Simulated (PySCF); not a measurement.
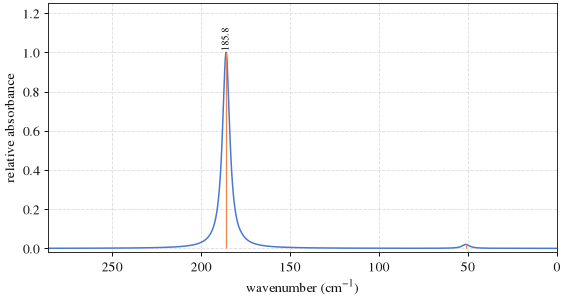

Unscaled harmonic wavenumbers and double-harmonic intensities, B3LYP/def2-SVP (ECP) with PySCF, isolated molecule. Structures are the lowest points that the searches found. Degenerate modes count as one line, with their intensities summed. Lorentzian lines of 5 cm⁻¹ full width. Close modes add up in the curve.

Whose IR spectrum is this?
A. IBr₂, doublet
B. CI₄, singlet
C. LuBr₃, singlet

Option A. It has its most intense lines at 185.8 cm⁻¹.

Known limits of this run: spin-orbit coupling is left out, and with I it can shift these values; double-zeta basis on some or all atoms.

Timing: 3 of the runs behind this (PySCF; inputs of 3 to 5 atoms) took 37 to 66 s of wall time each, on 4 to 8 threads of Arm Neoverse V1. The hosts were shared with other jobs.
